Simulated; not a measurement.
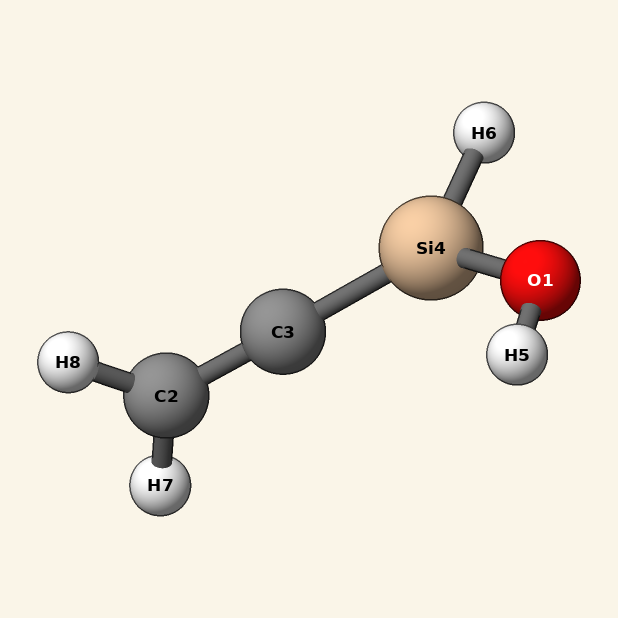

The questions are on Mulliken charges. The geometry was computed by an optimisation with PBE0-D4/def2-TZVP. No frequency run is at hand to confirm it as a minimum. Level of theory: RKS PBE0-D4/def2-TZVP.

**Which atom carries the highest charge (most positive or least negative)?**

Si4 (0.38 e).

**And the lowest?**

O1 (−0.51 e).

List the Mulliken charges.

```csv
atom,value (e)
O1,−0.51
C2,−0.24
C3,−0.26
Si4,0.38
H5,0.34
H6,0.01
H7,0.14
H8,0.14
```

Mulliken values depend strongly on the basis set and can even reverse the polarity of a bond.

Timing: the PBE0-D4/def2-TZVP run behind this (8 atoms in its input) needed 24 s of wall time on 2 threads of Arm Neoverse V2. The host was shared with other jobs. The program was a development build.
